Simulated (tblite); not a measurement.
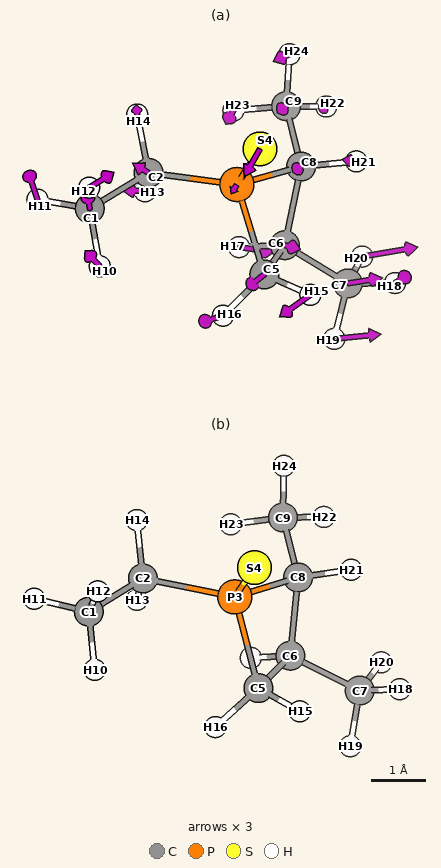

The structure of C₇H₁₅PS before (top) and after (bottom) a relaxation, at one scale. The purple arrows give the displacements, magnified 3 times.

Style: ball-and-stick. Shown at a tilt.

Level of theory: tblite, GFN2-xTB geometry optimisation, gas phase. 

What changed between the two?

The largest move after the best rigid fit is that of H20, 0.39 Å. Largest moves by element: H 0.39 Å, C 0.26 Å, S 0.22 Å, P 0.08 Å. Some distances before and after: P3–C8 1.808 → 1.875 Å, C2–P3 1.785 → 1.849 Å, P3–C5 1.797 → 1.861 Å, C6–C8 1.578 → 1.547 Å. Among the angles between lasting bonds that change: P3–C8–H21 111.9° → 106.5°, P3–C5–H15 114.9° → 109.5°, S4–P3–C8 116.9° → 122.3°. Over 91 geometry steps the energy falls by 0.346 eV. Cost: 1.5 s on 1 thread of Arm Neoverse N1 (shared host).
